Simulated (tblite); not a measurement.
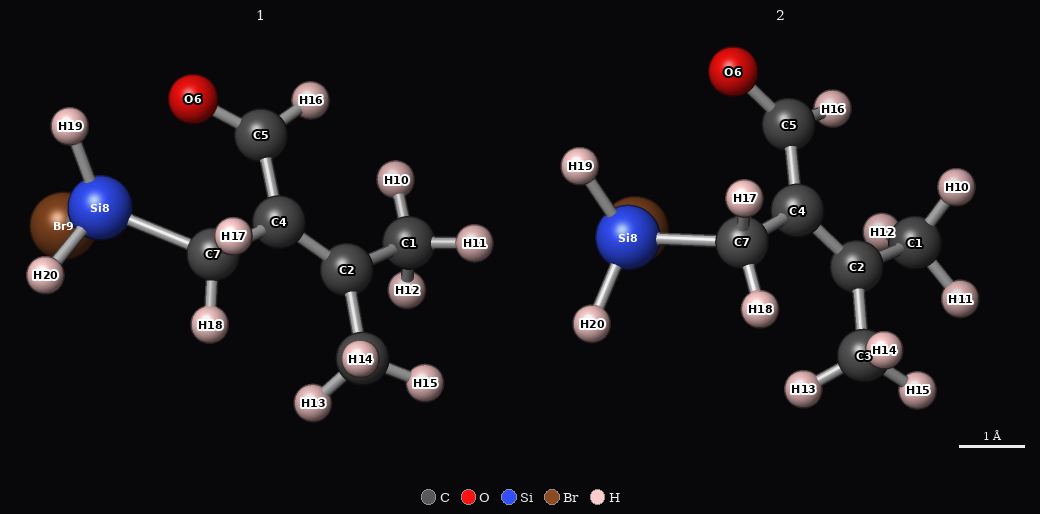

Two geometries of C6H11BrOSi, drawn at one scale. One is the start of a relaxation, the other its converged end. Style: ball-and-stick. Shown at a tilt.

Level of theory: tblite, GFN2-xTB geometry optimisation, gas phase. 

Question: Which geometry has the lower energy?

Answer: Structure 1 is the relaxed one. The largest moves after the best rigid fit, 1.16 Å, are those of H11 and H12. Largest moves by element: H 1.16 Å, Br 0.84 Å, O 0.54 Å, Si 0.50 Å, C 0.31 Å. Near-neighbour distances that change, for instance: O6–Si8 3.106 → 2.385 Å, C5–O6 1.265 → 1.218 Å, C7–Si8 1.874 → 1.913 Å, C1–H11 1.124 → 1.091 Å. Bond angles that change, for instance: C7–Si8–H19 112.0° → 124.8°, C5–C4–C7 123.3° → 112.4°, H13–C3–H14 116.2° → 107.6°. Among other motions, groups turn about C1–C2 by about 60°, C4–C7 by about 30°, C7–Si8 by about 25°. After 170 geometry steps the energy has fallen by 18.0 kcal/mol. Cost: 1.8 s on 1 thread of Arm Neoverse V1, on a shared host.
